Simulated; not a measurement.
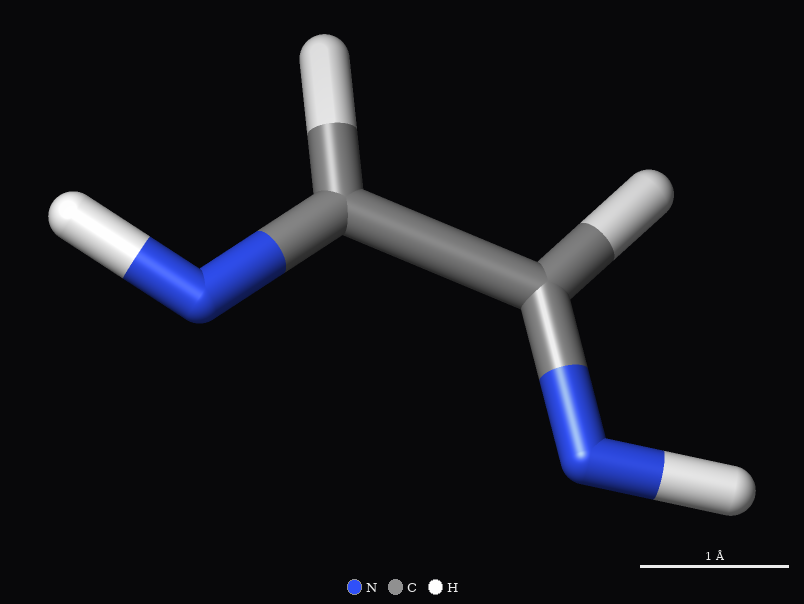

Starting geometry of the run.

The calculation was set up as follows.

```yaml
crystal:
  periodic: [false, false, false]
  atoms:
    - {symbol: N, position_ang: [-1.225786, 0.971381, -0.482881]}
    - {symbol: C, position_ang: [-0.022904, 0.754598, -0.164122]}
    - {symbol: C, position_ang: [0.469469, -0.596787, 0.213754]}
    - {symbol: N, position_ang: [-0.285574, -1.609122, 0.238589]}
    - {symbol: H, position_ang: [-1.364608, 1.956017, -0.707684]}
    - {symbol: H, position_ang: [0.747580, 1.536669, -0.140373]}
    - {symbol: H, position_ang: [1.537638, -0.631773, 0.466015]}
    - {symbol: H, position_ang: [0.236383, -2.438083, 0.520902]}
basis:
  gaussian: {orbitals: "6-31G*"}
hamiltonian: {xc: {name: PBE}}
md: {timestep: 1 fs, n_steps: 20, ensemble: nvt_langevin, temperature: 1500, initial_velocities: maxwell_boltzmann, friction: 0.01, seed: 529}
```

Command:

```sh
dft run in.yaml --threads 2 --pin off --events-out ev --progress --plain --max-ram 4352MiB
```

What the program printed (its end):

```
mean field -5110.65551724 eV, -187.8131261319 hartree, gradient 1.3e-5 eV, S^2 0.000000; 1 other end points of the search recorded, 0 dependent functions left out
the calculation of the forces begins
reference -5110.65553717 eV, -187.8131268644 hartree; 15, 15 occupied and 53, 53 virtual orbitals, 862 factors
md step    20: t =    20.00 fs  T =   629.4 K  F+E_penalty+E_count = -5110.65551724 eV  E_kin = 0.650887 eV  (52 SCF iters)
Total energy: -5110.65553717 eV, -187.8131268644 hartree
Atom 0 at    -1.235017     0.868644    -0.430605 Å, force    -0.322041    -0.367650     0.586143 eV/Å
Atom 1 at    -0.000607     0.774162    -0.165985 Å, force     2.650556    -0.627520    -0.042828 eV/Å
Atom 2 at     0.493521    -0.587091     0.390949 Å, force    -0.931491     1.586534    -1.626911 eV/Å
Atom 3 at    -0.251117    -1.560928     0.023675 Å, force     0.323526    -1.033684     0.646832 eV/Å
Atom 4 at    -1.472747     1.679895    -0.975523 Å, force    -0.078181     1.071907    -0.516570 eV/Å
Atom 5 at     0.922319     1.428136    -0.509397 Å, force    -1.586758    -0.417823     0.526247 eV/Å
Atom 6 at     1.518306    -0.764186     0.720690 Å, force     0.408139     0.616398     0.563217 eV/Å
Atom 7 at     0.323974    -2.362933     0.329814 Å, force    -0.463749    -0.828162    -0.136130 eV/Å
Dipole moment:     0.581125     0.212966     0.020391 e Å
```

Self-consistency was reached.

Timing: the run behind this (8 atoms in its input) took 16 s (wall time) on 2 threads of Arm Neoverse V2. The host was shared, and the program was a development build.
